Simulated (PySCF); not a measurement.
**C6H11NOSi (SMILES CNCC1=C[SiH2]C=CO1): density, localisation and related maps**

```yaml
atoms:
  - { symbol: C, position_ang: [2.6061, 0.5637, 0.4865] }
  - { symbol: N, position_ang: [2.2531, -0.2216, -0.6796] }
  - { symbol: C, position_ang: [1.2196, -1.2026, -0.4101] }
  - { symbol: C, position_ang: [-0.1287, -0.5443, -0.2052] }
  - { symbol: C, position_ang: [-0.4949, 0.5832, -0.8181] }
  - { symbol: Si, position_ang: [-2.1586, 1.3767, -0.5409] }
  - { symbol: C, position_ang: [-2.8628, 0.0899, 0.6165] }
  - { symbol: C, position_ang: [-2.1435, -0.9615, 1.0016] }
  - { symbol: O, position_ang: [-0.8738, -1.2843, 0.6637] }
  - { symbol: H, position_ang: [3.3972, 1.2601, 0.2157] }
  - { symbol: H, position_ang: [1.7316, 1.1321, 0.8011] }
  - { symbol: H, position_ang: [2.9465, -0.0486, 1.3357] }
  - { symbol: H, position_ang: [3.0796, -0.6945, -1.0318] }
  - { symbol: H, position_ang: [1.4312, -1.8216, 0.4803] }
  - { symbol: H, position_ang: [1.1506, -1.8714, -1.2744] }
  - { symbol: H, position_ang: [0.2433, 1.0131, -1.4771] }
  - { symbol: H, position_ang: [-2.0652, 2.6985, 0.1020] }
  - { symbol: H, position_ang: [-2.9469, 1.5069, -1.7761] }
  - { symbol: H, position_ang: [-3.8668, 0.1596, 1.0046] }
  - { symbol: H, position_ang: [-2.5227, -1.7228, 1.6766] }
```

Geometry: GFN2-xTB.

All numbers below come from PBE0/pcSseg-1, SCF density, gas phase, non-relativistic (PySCF 2.14.0).

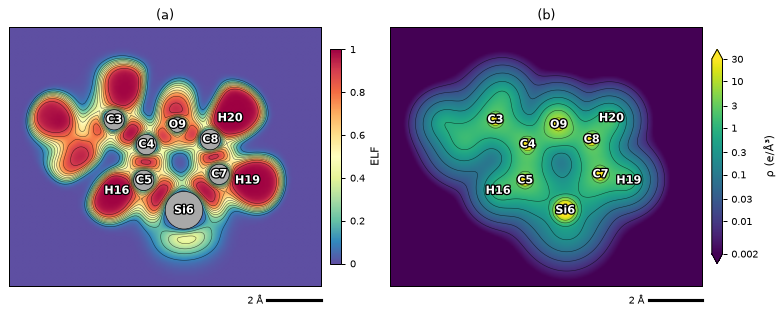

Figure 1. (a) electron localisation function; (b) electron density on the plane of atoms C7, C8 and H20. Grey discs cover the atomic cores in the ELF map.

What do the fields say about this system?

Answer. The section cuts through C, Si, O and H sites. C–C (1.33 Å): ρ is about 2.3 e/Å³ halfway; the ELF peaks at about 0.90 between the atoms: a multiple bond. C–O (1.35 Å): the density is about 2.3 e/Å³ at the midpoint, with its minimum of 2 e/Å³ about 0.5 Å from C; the ELF peaks at about 0.90 between the atoms; a polar covalent bond. C–Si (1.86 Å): ρ at the midpoint is about 0.94 e/Å³; the ELF peaks at about 0.95 between the atoms; localised, covalent bonding. C–C (1.51 Å): ρ at the midpoint is about 1.7 e/Å³; the ELF peaks at about 0.95 between the atoms (a shared electron pair). C–H (1.08 Å): the density is about 2 e/Å³ at the midpoint; the ELF climbs to about 1 towards the hydrogen, as it does in any bond to H: an ordinary covalent bond to hydrogen. The ELF also peaks beside N2 and O9, away from the bonds: lone-pair regions.

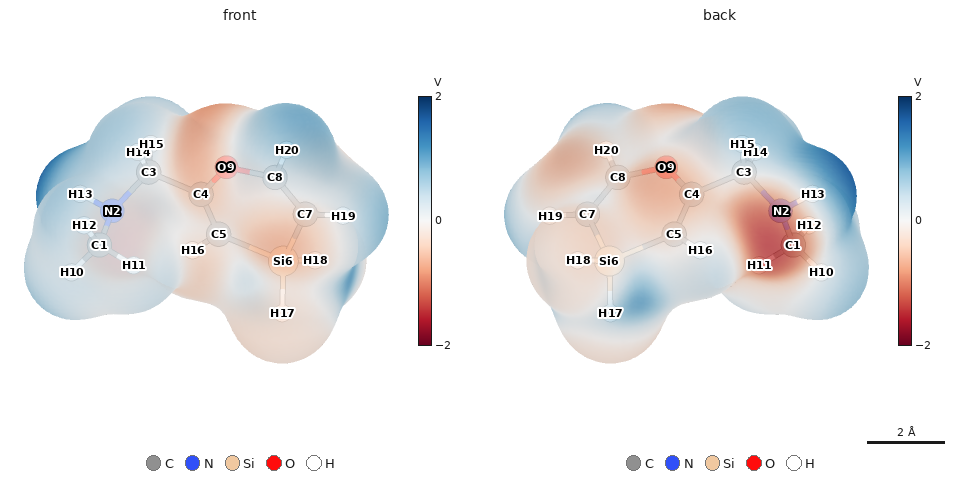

Figure 2. The molecular electrostatic potential painted on the density surface at 0.002 e/bohr³, seen from the front and from behind; the colour scale runs from red (negative) to blue (positive).

Which sites attract a positive test charge, and which a negative one?

Answer. A positive charge is drawn to the negative regions and a negative charge to the positive ones. The most negative region (about −1.3 V, or −30 kcal/mol for a unit charge) lies over N2, the most positive (about +1.5 V, or +35 kcal/mol for a unit charge) over H13. N2 is a likely acceptor of a hydrogen bond.

How polar is the molecule by this calculation?

Answer. Its dipole moment is 1.72 D.

Time and hardware: the PBE0/pcSseg-1 NMR shielding run behind this (20 atoms in its input) took 43 s on one thread of Intel Xeon 6975P-C, with a peak memory of 1 GiB. The host was shared with other jobs.
